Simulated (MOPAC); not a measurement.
# Geometry relaxation, with input and output: Si₂H₅BrO₂ (charge +1)

- system: Si₂H₅BrO₂, charge +1, multiplicity 2
- method: PM3, unrestricted (MOPAC 23.2.5)

The geometry was optimised with PM3.

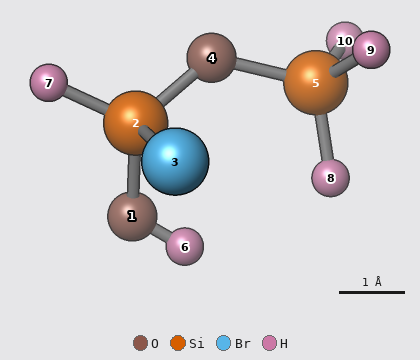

The input geometry (ball-and-stick view, seen at a tilt; atoms are numbered from 1 in the order of the input).

## Input (mol.mop)
```
PM3 GNORM=0.05 CYCLES=300 UHF DOUBLET CHARGE=1 DISP THREADS=1 AUX(PRECISION=6)
BrH5O2Si2

O      0.163174 +1    -0.049182 +1     2.158022 +1
Si    -0.944344 +1     0.299806 +1     0.956430 +1
Br    -0.547284 +1     2.564581 +1     0.413842 +1
O     -0.687114 +1    -0.543673 +1    -0.429606 +1
Si     0.770798 +1    -0.691709 +1    -1.254526 +1
H      1.080340 +1    -0.030479 +1     1.924926 +1
H     -2.353468 +1     0.278467 +1     1.453586 +1
H      1.960630 +1    -0.378650 +1    -0.390502 +1
H      0.812591 +1     0.198118 +1    -2.461376 +1
H      0.908385 +1    -2.114040 +1    -1.715689 +1
```

Run on 1 thread of Arm Neoverse V1, 24 GiB of memory available, shared host.

Launched with:
```bash
mopac mol.mop
```

## Output
```
MOPAC v23.2.5
PM3 CALCULATION RESULTS

 *  PM3        - The PM3 Hamiltonian to be used
 *  DOUBLET    - SPIN STATE DEFINED AS A DOUBLET
 *  UHF        - UNRESTRICTED HARTREE-FOCK CALCULATION
 *
 *
 *
 *                 CHARGE ON SYSTEM = +1
 *
 *
 *
 *  THREADS=1  - MULTI-THREADING NOT USED
 *  CYCLES=    - DO A MAXIMUM OF 300 STEPS
 *  GNORM      - EXIT WHEN GRADIENT NORM DROPS BELOW 0.050
 *  AUX        - OUTPUT AUXILIARY INFORMATION
 *  DISP       - PRINT DISPERSION AND HYDROGEN BOND ENERGIES
PM3 GNORM=0.05 CYCLES=300 UHF DOUBLET CHARGE=1 DISP THREADS=1 AUX(PRECISION=6)
 BrH5O2Si2

   ATOM   CHEMICAL          X               Y               Z
  NUMBER   SYMBOL      (ANGSTROMS)     (ANGSTROMS)     (ANGSTROMS)

     1       O          0.16317400  *  -0.04918200  *   2.15802200  *
     2      Si         -0.94434400  *   0.29980600  *   0.95643000  *
     3      Br         -0.54728400  *   2.56458100  *   0.41384200  *
     4       O         -0.68711400  *  -0.54367300  *  -0.42960600  *
     5      Si          0.77079800  *  -0.69170900  *  -1.25452600  *
     6       H          1.08034000  *  -0.03047900  *   1.92492600  *
     7       H         -2.35346800  *   0.27846700  *   1.45358600  *
     8       H          1.96063000  *  -0.37865000  *  -0.39050200  *
     9       H          0.81259100  *   0.19811800  *  -2.46137600  *
    10       H          0.90838500  *  -2.11404000  *  -1.71568900  *

          CARTESIAN COORDINATES

    NO.       ATOM           X           Y           Z

     1         O          0.1632     -0.0492      2.1580
     2        Si         -0.9443      0.2998      0.9564
     3        Br         -0.5473      2.5646      0.4138
     4         O         -0.6871     -0.5437     -0.4296
     5        Si          0.7708     -0.6917     -1.2545
     6         H          1.0803     -0.0305      1.9249
     7         H         -2.3535      0.2785      1.4536
     8         H          1.9606     -0.3787     -0.3905
     9         H          0.8126      0.1981     -2.4614
    10         H          0.9084     -2.1140     -1.7157

           Empirical Formula: H5 O2 Si2 Br  =    10 atoms

      MOLECULAR POINT GROUP   :   C1

 DOUBLET STATE CALCULATION

          UHF CALCULATION, NO. OF ALPHA ELECTRONS =   16
                           NO. OF BETA  ELECTRONS =   15

          Geometry optimization using EF

          DIAGONAL MATRIX USED AS START HESSIAN
```

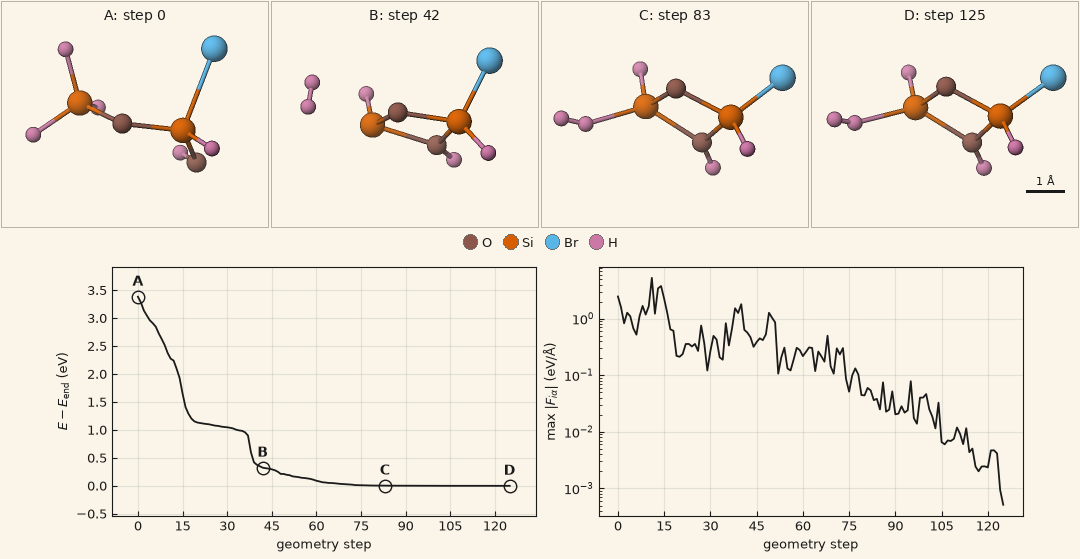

Frames of the relaxation (ball-and-stick view, seen at an oblique angle) above the curves, on which the letters mark them (steps are counted from 0).

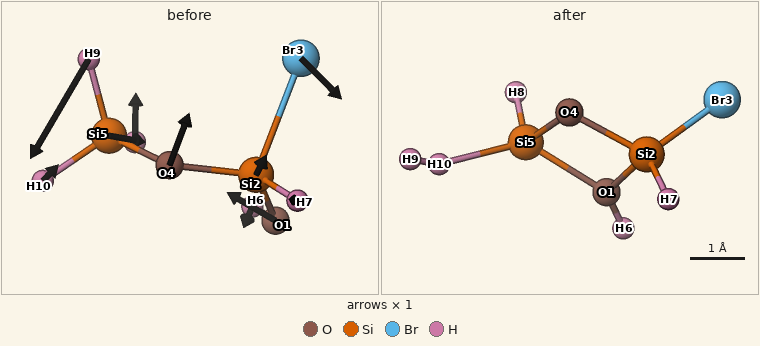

Before (left) and after (right) the relaxation, at one scale (ball-and-stick view, seen at an oblique angle). The black arrows give the displacements, at true length. The atom that moves furthest after the best rigid fit is H9 (2.19 Å). Largest moves by element: H 2.19 Å, Br 1.10 Å, O 1.08 Å, Si 0.84 Å. Among the contacts that change: O1–Si5 3.525 → 1.771 Å, H9–H10 2.431 → 0.723 Å, Si5–H9 1.500 → 2.432 Å, Si2–Br3 2.362 → 1.864 Å. New bonds form: H9–H10 (2.43 → 0.72 Å), O1–Si5 (3.53 → 1.77 Å). Bonds break: Si5–H9 (1.50 → 2.43 Å). Among the angles that change: O1–Si2–O4 113.3° → 75.0°, Si2–O4–Si5 126.5° → 110.2°, Si2–O1–H6 117.5° → 130.5°. Over 125 geometry steps the energy falls by 3.383 eV. The largest force component goes from 2.5 to 0.00052 eV/Å. (Atoms are counted from 1 in the order of the input.)

```
 CYCLE:     1 TIME:   0.008 TIME LEFT:  2.00D  GRAD.:    96.630 HEAT:  21.88373
 CYCLE:     2 TIME:   0.004 TIME LEFT:  2.00D  GRAD.:    72.248 HEAT:  19.50159
 CYCLE:     3 TIME:   0.004 TIME LEFT:  2.00D  GRAD.:    38.346 HEAT:  16.17684
 CYCLE:     4 TIME:   0.004 TIME LEFT:  2.00D  GRAD.:    56.596 HEAT:  14.13165
 CYCLE:     5 TIME:   0.000 TIME LEFT:  2.00D  GRAD.:    44.475 HEAT:  12.15478
 CYCLE:     6 TIME:   0.004 TIME LEFT:  2.00D  GRAD.:    35.561 HEAT:  10.95617
 CYCLE:     7 TIME:   0.004 TIME LEFT:  2.00D  GRAD.:    26.772 HEAT:  9.507233
 CYCLE:     8 TIME:   0.000 TIME LEFT:  2.00D  GRAD.:    52.514 HEAT:  6.729542
 CYCLE:     9 TIME:   0.004 TIME LEFT:  2.00D  GRAD.:    74.923 HEAT:  4.406468
 CYCLE:    10 TIME:   0.004 TIME LEFT:  2.00D  GRAD.:    52.264 HEAT:  1.906870
[... 106 lines of further cycles ...]
 CYCLE:   117 TIME:   0.004 TIME LEFT:  2.00D  GRAD.:     0.118 HEAT: -56.13610
 CYCLE:   118 TIME:   0.000 TIME LEFT:  2.00D  GRAD.:     0.104 HEAT: -56.13612
 CYCLE:   119 TIME:   0.000 TIME LEFT:  2.00D  GRAD.:     0.116 HEAT: -56.13611
 CYCLE:   120 TIME:   0.004 TIME LEFT:  2.00D  GRAD.:     0.116 HEAT: -56.13614
 CYCLE:   121 TIME:   0.000 TIME LEFT:  2.00D  GRAD.:     0.129 HEAT: -56.13619
 CYCLE:   122 TIME:   0.004 TIME LEFT:  2.00D  GRAD.:     0.287 HEAT: -56.13637
 CYCLE:   123 TIME:   0.000 TIME LEFT:  2.00D  GRAD.:     0.248 HEAT: -56.13647
 CYCLE:   124 TIME:   0.004 TIME LEFT:  2.00D  GRAD.:     0.207 HEAT: -56.13660
 CYCLE:   125 TIME:   0.000 TIME LEFT:  2.00D  GRAD.:     0.055 HEAT: -56.13674
 CYCLE:   126 TIME:   0.004 TIME LEFT:  2.00D  GRAD.:     0.025 HEAT: -56.13676

     GRADIENT =  0.02452 IS LESS THAN CUTOFF =  0.05000

 -------------------------------------------------------------------------------
 PM3 GNORM=0.05 CYCLES=300 UHF DOUBLET CHARGE=1 DISP THREADS=1 AUX(PRECISION=6)
 BrH5O2Si2

     GEOMETRY OPTIMISED USING EIGENVECTOR FOLLOWING (EF).
     SCF FIELD WAS ACHIEVED

                              PM3 CALCULATION

          FINAL HEAT OF FORMATION =        -56.13676 KCAL/MOL =    -234.87619 KJ/MOL

          TOTAL ENERGY            =     -26787.68392 KCAL/MOL = ELECTRONIC ENERGY + CORE-CORE REPULSION
          ENERGY OF ATOMS         =      26731.54717 KCAL/MOL
                              SUM =        -56.13676 KCAL/MOL
          DISPERSION ENERGY       =          0.00000 KCAL/MOL
                              SUM =        -56.13676 KCAL/MOL = FINAL HEAT OF FORMATION

          TOTAL ENERGY            =      -1161.62392 EV
          ELECTRONIC ENERGY       =      -3333.14931 EV
          CORE-CORE REPULSION     =       2171.52539 EV
          COSMO AREA              =        145.81 SQUARE ANGSTROMS
          COSMO VOLUME            =        143.08 CUBIC ANGSTROMS

          GRADIENT NORM           =          0.02452          =       0.00775 PER ATOM
          IONIZATION POTENTIAL    =         11.515255 EV
          ALPHA SOMO LUMO (EV)    =        -11.515 -5.221
          BETA  SOMO LUMO (EV)    =        -14.825 -5.328
          NO. OF ALPHA ELECTRONS  =         16
          NO. OF BETA  ELECTRONS  =         15
          MOLECULAR WEIGHT        =        173.1133         POINT GROUP:  C1

          MOLECULAR DIMENSIONS (Angstroms)

            Atom       Atom       Distance
            H     9   Br     3     5.92916
            H     8    H     7     4.62856
            O     4    H     6     2.93612

          SCF CALCULATIONS        =        136

          WALL-CLOCK TIME         =      0.305 SECONDS
          COMPUTATION TIME        =      0.297 SECONDS

   ATOM   CHEMICAL          X               Y               Z
  NUMBER   SYMBOL      (ANGSTROMS)     (ANGSTROMS)     (ANGSTROMS)

     1       O          0.44318982  *  -0.17663798  *   1.01413815  *
     2      Si         -1.07539437  *   0.62544812  *   0.65527521  *
     3      Br         -0.72180645  *   2.43539216  *   0.92574090  *
     4       O         -0.50986637  *   0.11003142  *  -0.80304749  *
     5      Si          0.94765752  *  -0.65331467  *  -0.61524235  *
     6       H          0.89682807  *  -0.30301008  *   1.84463273  *
     7       H         -2.34799439  *   0.19141179  *   1.28228000  *
     8       H          2.16403206  *   0.00500752  *  -1.17970584  *
     9       H          0.43594646  *  -2.60591262  *  -1.97250579  *
    10       H          0.74992616  *  -2.20216037  *  -1.46115051  *

                             CARTESIAN COORDINATES

   1    O        0.443189819    -0.176637984     1.014138154
   2   Si       -1.075394365     0.625448122     0.655275206
   3   Br       -0.721806454     2.435392163     0.925740898
   4    O       -0.509866373     0.110031425    -0.803047494
   5   Si        0.947657523    -0.653314667    -0.615242347
   6    H        0.896828071    -0.303010080     1.844632730
   7    H       -2.347994389     0.191411793     1.282279995
   8    H        2.164032055     0.005007518    -1.179705839
   9    H        0.435946456    -2.605912617    -1.972505787
  10    H        0.749926159    -2.202160369    -1.461150513

           Empirical Formula: H5 O2 Si2 Br  =    10 atoms

      MOLECULAR POINT GROUP   :   C1

          ALPHA EIGENVALUES
 -43.50512 -39.11334 -24.35931 -23.46411 -22.27162 -21.37446 -19.99998 -19.61024
 -18.83400 -17.42777 -17.28531 -16.90707 -16.74839 -16.16576 -15.19910 -11.51525
  -5.22112  -4.37433  -3.60747  -2.89118  -2.24711  -1.94471  -1.65811   0.05953
   0.25841

           BETA EIGENVALUES
 -43.47656 -39.09078 -24.29684 -23.44051 -21.98444 -21.25481 -19.82866 -19.53233
 -18.75668 -17.39368 -17.22238 -16.59119 -16.53588 -16.04597 -14.82522  -5.32778
  -4.88715  -4.23676  -3.33771  -2.67152  -1.94860  -1.64791  -1.16451   0.19034
   0.44013

              NET ATOMIC CHARGES AND DIPOLE CONTRIBUTIONS

  ATOM NO.   TYPE          CHARGE      No. of ELECS.   s-Pop       p-Pop
    1          O          -0.427346        6.4273     1.71182     4.71553
    2         Si           1.274310        2.7257     0.88035     1.84534
    3         Br          -0.356285        7.3563     1.67969     5.67659
    4          O          -0.607496        6.6075     1.74990     4.85760
    5         Si           0.943484        3.0565     1.17801     1.87851
    6          H           0.242590        0.7574     0.75741
    7          H          -0.059215        1.0592     1.05922
    8          H          -0.110849        1.1108     1.11085
    9          H           0.078377        0.9216     0.92162
   10          H           0.022431        0.9776     0.97757
 DIPOLE           X         Y         Z       TOTAL
 POINT-CHG.     2.007   -10.098    -0.723    10.321
 HYBRID        -0.090     1.216     0.289     1.253
 SUM            1.918    -8.881    -0.434     9.096

          ATOMIC ORBITAL ELECTRON POPULATIONS

     Atom    s        px        py        pz
    1  O   1.71182   1.53227   1.82890   1.35436
    2 Si   0.88035   0.70055   0.61797   0.52682
    3 Br   1.67969   1.95877   1.76946   1.94836
    4  O   1.74990   1.53011   1.73767   1.58982
    5 Si   1.17801   0.68234   0.74699   0.44918
    6  H   0.75741
    7  H   1.05922
    8  H   1.11085
    9  H   0.92162
   10  H   0.97757

                    (SZ)    =    0.500000
                    (S**2)  =    0.760281

          ATOMIC ORBITAL SPIN POPULATIONS

    Atom   Total    s     px     py     pz
         Atomic
    1  O  0.0291  0.004 -0.006  0.027  0.004
    2 Si  0.0062  0.006  0.005 -0.002 -0.002
    3 Br  0.0090  0.004 -0.000  0.006 -0.001
    4  O  0.0273 -0.002 -0.013  0.040  0.003
    5 Si  0.6897  0.293 -0.015  0.404  0.008
    6  H -0.0004 -0.000
    7  H -0.0033 -0.003
    8  H  0.1582  0.158
    9  H  0.1129  0.113
   10  H -0.0287 -0.029

 *                    *
 * JOB ENDED NORMALLY *
 *                    *

 TOTAL JOB TIME:             0.31 SECONDS

 == MOPAC DONE ==
```

## Trajectory as extended XYZ (Å, eV, eV/Å), 10 of the 126 frames kept, from step=0 to step=125
```
10
Properties=species:S:1:pos:R:3:forces:R:3 step=0 energy=0.94897
O     0.1632   -0.0492    2.1580   -0.2167  -0.1039  -0.8800
Si   -0.9443    0.2998    0.9564   -0.6439   0.9259   2.4615
Br   -0.5473    2.5646    0.4138    0.0078  -0.2977  -0.2689
O    -0.6871   -0.5437   -0.4296    1.6575  -0.1726  -1.9894
Si    0.7708   -0.6917   -1.2545   -0.3151  -0.4958   1.2579
H     1.0803   -0.0305    1.9249    0.1356   0.0336   0.2785
H    -2.3535    0.2785    1.4536    0.0506  -0.0927  -0.1082
H     1.9606   -0.3786   -0.3905   -0.2867   0.1424  -0.0432
H     0.8126    0.1981   -2.4614   -0.2127  -0.0598  -0.3155
H     0.9084   -2.1140   -1.7157   -0.1763   0.1206  -0.3927
10
Properties=species:S:1:pos:R:3:forces:R:3 step=14 energy=-0.50325
O     0.1967   -0.2647    1.9762    1.8924   1.8727  -0.2418
Si   -0.9766    0.5068    1.0440   -1.1457  -0.2848   0.1351
Br   -0.5523    2.3184    0.3096   -0.0284   0.3663   0.6745
O    -0.5969   -0.2434   -0.4343   -3.7718   0.9249   1.8531
Si    0.7636   -0.6375   -0.8482    3.6923  -2.6857  -2.5426
H     1.0642    0.2159    2.0946   -1.9834  -1.2787  -0.0871
H    -2.4335    0.2890    1.5710    0.9428   0.2980  -0.3934
H     2.1210   -0.3231   -0.4746    0.3245   0.5582   0.2245
H     0.7326   -0.4962   -2.7108   -0.0161  -1.1026   0.3265
H     0.6840   -1.2561   -2.6053    0.0933   1.3317   0.0514
10
Properties=species:S:1:pos:R:3:forces:R:3 step=28 energy=-1.37457
O     0.2776   -0.0508    1.7597   -0.1258  -0.3705  -0.2446
Si   -1.0299    0.5560    0.9167   -0.0656   0.0141  -0.0039
Br   -0.5900    2.3471    0.5347   -0.0476   0.1324  -0.0666
O    -0.5921   -0.3061   -0.4511    0.0366   0.0586  -0.0509
Si    0.8258   -0.9140   -0.8779   -0.0807   0.0023   0.0746
H     0.9334    0.4972    2.1446    0.2415   0.2070   0.2608
H    -2.4393    0.4019    1.3860    0.0815  -0.0402  -0.0325
H     2.1528   -0.2919   -0.6086   -0.0451   0.0309  -0.0380
H     0.8168   -0.5605   -2.6715    0.0115  -0.1042   0.0928
H     0.6519   -1.2756   -2.6216   -0.0063   0.0696   0.0082
10
Properties=species:S:1:pos:R:3:forces:R:3 step=42 energy=-2.11061
O     0.4358   -0.1901    1.1712   -0.3574  -0.0237  -0.5192
Si   -1.0763    0.6018    0.8276   -0.1368  -0.0552  -0.1086
Br   -0.6424    2.4007    0.5960    0.0126   0.1024   0.1423
O    -0.6799   -0.1940   -0.5620    0.2279   0.0516  -0.0082
Si    0.8628   -0.8051   -0.4569   -0.1283   0.0410   0.0675
H     0.9612   -0.1908    1.9525    0.3920  -0.0629   0.5656
H    -2.2952    0.3730    1.6416    0.0148   0.0266  -0.0092
H     2.2029   -0.1984   -0.7250   -0.0430   0.1203  -0.0845
H     0.9100   -0.9029   -2.4862    0.0469   0.0019  -0.1163
H     0.5730   -1.4957   -2.2648   -0.0287  -0.2020   0.0706
10
Properties=species:S:1:pos:R:3:forces:R:3 step=56 energy=-2.29461
O     0.4173   -0.1711    1.1660   -0.0770  -0.0436  -0.1215
Si   -1.0994    0.6131    0.7669    0.0564   0.0421   0.0522
Br   -0.6525    2.4267    0.7175   -0.0311   0.0109   0.0459
O    -0.6141   -0.1122   -0.6300    0.0370   0.0260  -0.0058
Si    0.9176   -0.7099   -0.4507   -0.0338  -0.0252  -0.0811
H     0.8354   -0.3121    2.0112    0.0755   0.0032   0.0027
H    -2.3331    0.3436    1.5384   -0.0494  -0.0179  -0.0360
H     2.1087   -0.0011   -0.9927    0.0424   0.0332   0.0173
H     0.8199   -1.7193   -2.8004   -0.0003   0.0396   0.0127
H     0.6541   -1.9215   -2.1410   -0.0197  -0.0683   0.1136
10
Properties=species:S:1:pos:R:3:forces:R:3 step=69 energy=-2.40235
O     0.4110   -0.2021    1.0626    0.0337  -0.0153  -0.0244
Si   -1.0927    0.6182    0.7007    0.0237   0.0152   0.0275
Br   -0.6661    2.4290    0.8391   -0.0452   0.0173   0.0420
O    -0.5785    0.0211   -0.7439   -0.0103  -0.0487  -0.0235
Si    0.9248   -0.6616   -0.5721   -0.0347   0.1441   0.0778
H     0.8465   -0.3542    1.8977    0.0392  -0.0104  -0.0022
H    -2.3382    0.2392    1.4006   -0.0790   0.0356  -0.0010
H     2.0684    0.0987   -1.1461    0.0966   0.0062   0.0031
H     0.7136   -2.1536   -2.2455   -0.0315  -0.1096  -0.0005
H     0.7259   -2.1506   -1.5185    0.0076  -0.0345  -0.0987
10
Properties=species:S:1:pos:R:3:forces:R:3 step=83 energy=-2.43047
O     0.4271   -0.1831    1.0154   -0.0200  -0.0187  -0.0133
Si   -1.0903    0.6265    0.6646   -0.0081   0.0033  -0.0019
Br   -0.6901    2.4314    0.9178   -0.0196   0.0008  -0.0010
O    -0.5502    0.0817   -0.7923   -0.0027   0.0187   0.0025
Si    0.9332   -0.6345   -0.6204    0.0067  -0.0010  -0.0035
H     0.8779   -0.3324    1.8433   -0.0017   0.0128   0.0153
H    -2.3755    0.2289    1.2950    0.0364   0.0033   0.0066
H     2.1210    0.0716   -1.1880    0.0081  -0.0031   0.0077
H     0.6396   -2.6146   -2.0105   -0.0192   0.0094   0.0118
H     0.7340   -2.1991   -1.4255    0.0202  -0.0255  -0.0242
10
Properties=species:S:1:pos:R:3:forces:R:3 step=97 energy=-2.43326
O     0.4310   -0.1830    1.0182    0.0031   0.0008  -0.0004
Si   -1.0845    0.6272    0.6645   -0.0005   0.0010   0.0021
Br   -0.7023    2.4353    0.9162   -0.0046  -0.0029  -0.0024
O    -0.5384    0.0882   -0.7926    0.0046  -0.0030  -0.0042
Si    0.9348   -0.6475   -0.6150    0.0139  -0.0002   0.0013
H     0.8885   -0.3116    1.8462   -0.0052  -0.0003   0.0036
H    -2.3594    0.2196    1.3052    0.0054  -0.0036  -0.0023
H     2.1387    0.0383   -1.1727    0.0023   0.0071   0.0011
H     0.5506   -2.5872   -2.0267   -0.0095   0.0001   0.0083
H     0.7845   -2.2003   -1.4617   -0.0097   0.0010  -0.0070
10
Properties=species:S:1:pos:R:3:forces:R:3 step=111 energy=-2.43423
O     0.4392   -0.1791    1.0150    0.0055   0.0055   0.0036
Si   -1.0785    0.6248    0.6561    0.0009  -0.0003   0.0013
Br   -0.7160    2.4338    0.9237   -0.0023   0.0012  -0.0003
O    -0.5165    0.1034   -0.8013    0.0013  -0.0008  -0.0014
Si    0.9469   -0.6495   -0.6152   -0.0009   0.0011  -0.0008
H     0.8960   -0.3002    1.8447   -0.0053  -0.0038  -0.0025
H    -2.3533    0.1984    1.2840    0.0023  -0.0014   0.0005
H     2.1590    0.0212   -1.1747    0.0001  -0.0022  -0.0009
H     0.4400   -2.6046   -1.9681   -0.0038  -0.0062  -0.0086
H     0.7675   -2.1958   -1.4698    0.0021   0.0068   0.0092
10
Properties=species:S:1:pos:R:3:forces:R:3 step=125 energy=-2.43432
O     0.4432   -0.1766    1.0141    0.0002   0.0005  -0.0003
Si   -1.0754    0.6254    0.6553    0.0003   0.0000   0.0002
Br   -0.7218    2.4354    0.9257    0.0001   0.0001   0.0002
O    -0.5099    0.1100   -0.8030    0.0001  -0.0002  -0.0001
Si    0.9477   -0.6533   -0.6152   -0.0003   0.0000  -0.0002
H     0.8968   -0.3030    1.8446    0.0000  -0.0003   0.0002
H    -2.3480    0.1914    1.2823    0.0001  -0.0002   0.0002
H     2.1640    0.0050   -1.1797    0.0000   0.0000   0.0000
H     0.4359   -2.6059   -1.9725   -0.0002  -0.0001  -0.0002
H     0.7499   -2.2022   -1.4612   -0.0001   0.0000   0.0001
```

## Key numbers

- outcome: converged
- total energy: −42.688892 hartree
- dispersion energy: 0.000000 hartree
- heat of formation: −56.14 kcal/mol
- basis functions: 25
- largest force: 0.001 eV/Å
- ⟨S²⟩: 0.760
- peak memory: 0.071 GiB

## Notes

MOPAC's energies along a path are heats of formation.
